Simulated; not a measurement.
# Ta(110) + 4 layers Mo(110) / 4.0 Å vacuum / Ta(110): current against voltage, part 2 of 2

Wanted: I(V), the biased transmission and the potential profile of Ta(110) + 4 layers Mo(110) / 4.0 Å vacuum / Ta(110).

unnamed code; plane-wave DFT, PBE, PAW files; density and current solved under bias between two reservoirs (Landauer), atoms on ideal sites.

So far: Set-up; Under bias.

## 2. Under bias (continued)

Open channels of the leads at 0 V, zone mean against energy, zero at the Fermi level:

| energy (eV) | channels left | channels right |
| --- | --- | --- |
| -0.288 | 1.99 | 2.05 |
| -0.252 | 2.16 | 2.14 |
| -0.216 | 2.02 | 2.04 |
| -0.180 | 2.00 | 1.97 |
| -0.144 | 1.99 | 2.00 |
| -0.108 | 2.03 | 2.00 |
| -0.072 | 1.91 | 1.92 |
| -0.036 | 1.93 | 1.86 |
| 0.000 | 1.74 | 1.71 |
| 0.036 | 1.67 | 1.68 |
| 0.072 | 1.65 | 1.63 |
| 0.108 | 1.62 | 1.62 |
| 0.144 | 1.59 | 1.52 |
| 0.180 | 1.52 | 1.52 |
| 0.216 | 1.44 | 1.44 |
| 0.252 | 1.38 | 1.38 |
| 0.288 | 1.40 | 1.40 |

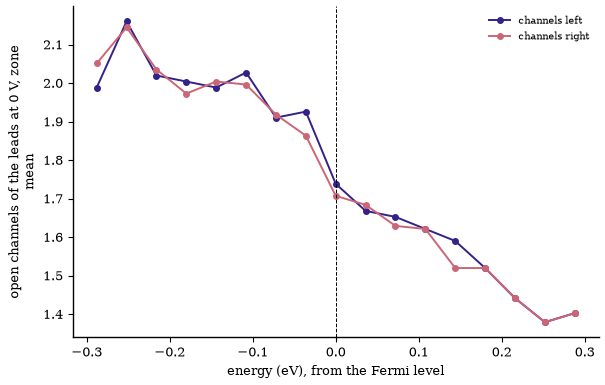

Open channels of the leads at 0 V, zone mean, plotted against energy.

The Hartree potential energy less that at 0 V, planar mean by z:

| z (Å) | 0.5 V (eV) | -0.5 V (eV) | 1 V (eV) | -1 V (eV) |
| --- | --- | --- | --- | --- |
| 0 | -0.0164 | 0.0183 | -0.0381 | 0.0436 |
| 5 | 0.227 | -0.224 | 0.447 | -0.441 |
| 10 | 0.234 | -0.231 | 0.460 | -0.456 |
| 15 | 0.223 | -0.219 | 0.446 | -0.442 |
| 20 | 0.196 | -0.198 | 0.408 | -0.416 |
| 25 | 0.196 | -0.198 | 0.386 | -0.405 |
| 30 | 0.161 | -0.168 | 0.316 | -0.338 |
| 35 | 0.129 | -0.117 | 0.294 | -0.218 |
| 40 | -0.0108 | -9.7e-4 | 0.0244 | -0.0126 |
| 45 | -0.225 | 0.207 | -0.451 | 0.373 |
| 50 | -0.225 | 0.218 | -0.468 | 0.444 |
| 55 | -0.241 | 0.239 | -0.504 | 0.497 |
| 60 | -0.263 | 0.266 | -0.535 | 0.541 |
| 65 | -0.264 | 0.268 | -0.537 | 0.541 |
| 70 | -0.168 | 0.170 | -0.342 | 0.347 |

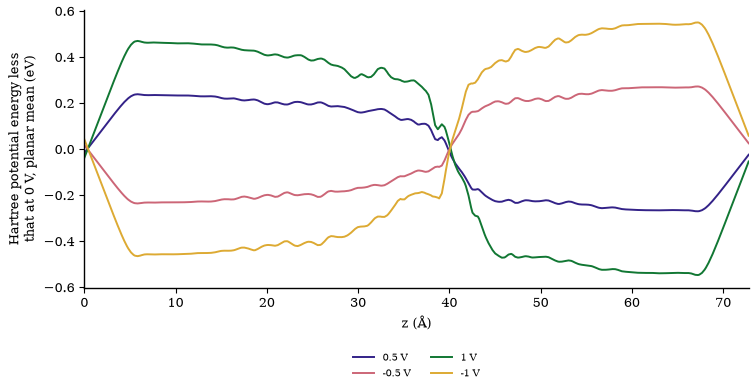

Hartree potential energy less that at 0 V, planar mean, plotted against z.

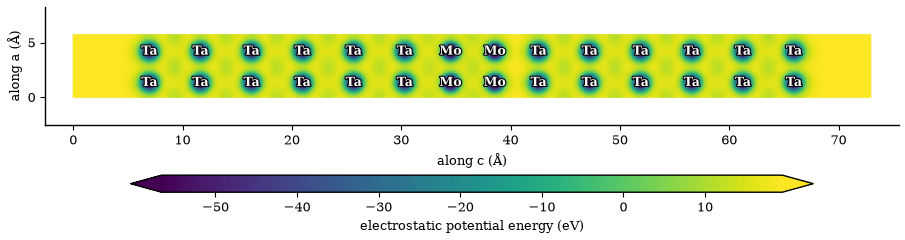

Electrostatic potential energy in the ca plane at fractional y = 0.000, with atoms of Ta and Mo within 0.2 Å of it. With pseudopotentials it is smooth inside the atoms' cores, unlike the true potential. The map starts off the cell's origin, so that atoms lie inside it.

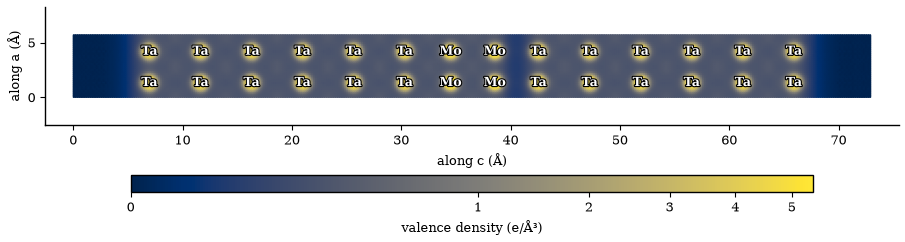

Valence density in the ca plane at fractional y = 0.000, with atoms of Ta and Mo within 0.2 Å of it. It is the smooth field of the valence electrons, not physical close to the nuclei. The map starts off the cell's origin, so that atoms lie inside it. The colour scale is stretched toward low values.

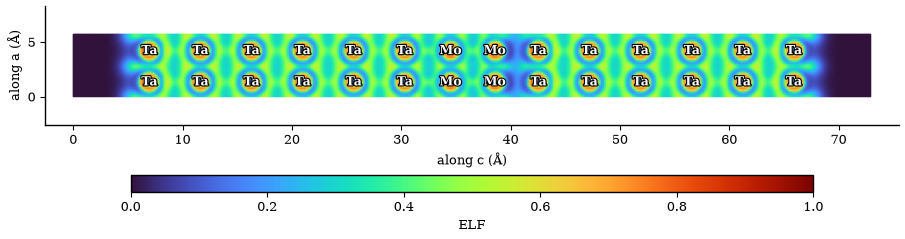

ELF in the ca plane at fractional y = 0.000, with atoms of Ta and Mo within 0.2 Å of it. It is the smooth field of the valence electrons, not physical close to the nuclei. The map starts off the cell's origin, so that atoms lie inside it.

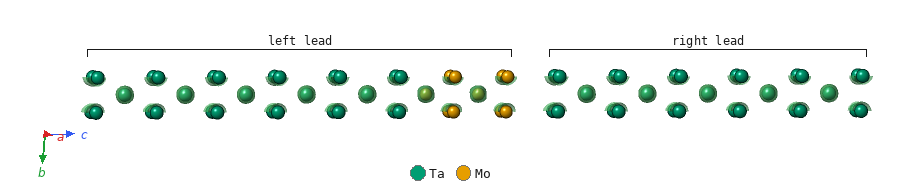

Surface of ELF = 0.69.

The biased cycles converged, and the potential of a lead differs from one period to the next by at most 115 meV, more than the few hundredths of an eV wanted.

By hand: at 1 V the transmission averages 0.193 per spin between −V/2 and V/2, so I ≈ G0 T V = 7.748×10⁻⁵ S × 0.193 × 1 V = 1.5e-5 A, against 1.5e-5 A from the program's sum.

## 3. Differences of the sweep

This step: plane-wave DFT, PBE, PAW files; density and current solved under bias between two reservoirs (Landauer), differences of the sweep.

The dI/dV by differences by bias:

| bias (V) | dI/dV by differences (G0 a cell) |
| --- | --- |
| -0.750 | 0.0937 |
| -0.250 | 0.241 |
| 0.250 | 0.264 |
| 0.750 | 0.124 |

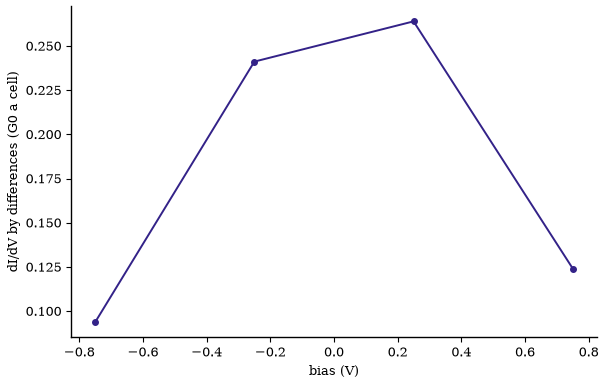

dI/dV by differences, plotted against bias.

Rectification, by row:

| \|V\| (V) | I(+V) / \|I(-V)\| |
| --- | --- |
| 0.5 | 1.094 |
| 1 | 1.159 |

## 4. Results

```
conductance at 0 V        : 3.0e14 S/m²
current density at -1 V   : -1.68e14 A/m²
current density at -0.5 V : -1.21e14 A/m²
current density at 0.5 V  : 1.33e14 A/m²
current density at 1 V    : 1.95e14 A/m²
voltage drop at 1 V       : 0.879 V
```

In words: The junction passes 1.9e14 A/m² at 1 V and has a conductance of 3.0e14 S/m² at 0 V. With 0.30 G0 per surface cell the junction lies between tunnelling and contact. 87.9 % of the bias falls between the cuts in the two leads at 1 V, the rest at the reservoirs. From 0.5 to 1 V in size, I/V changes by a factor of 0.74 on the positive branch (sublinear) and 0.69 on the negative one (sublinear). At ±1 V the current is 1.2 times larger when the lower lead has the higher Fermi level, and the half mesh gives the same sense (1.1). The leads' potential fails to repeat by up to 115 meV, more than the few hundredths of an eV wanted. On every other k-point the current differs by up to 27 % (at 0.5 V), so the mesh isn't converged. Spin-orbit coupling is left out, which matters for Ta. Mo(110) is stretched by 4.9 % in plane to fit Ta(110), at its own atomic volume.

Measured cost of a run of the study that this comes from (SCF and current under bias, PBE, Ta11Mo2, 26 atoms, k-mesh 7×7×1, cutoff 420 eV): 46 min on 4 threads of Arm Neoverse V1, shared host.

[Logs are printed without paths, hosts, clocks, repeated set-up lines and the standing remarks that a program may print on its own settings, such as how far it seeks lower states.]

[Hosts, paths, dates, database ids (printed as entryN), source tags and the programs' standing remarks are cut or masked in the printed files.]
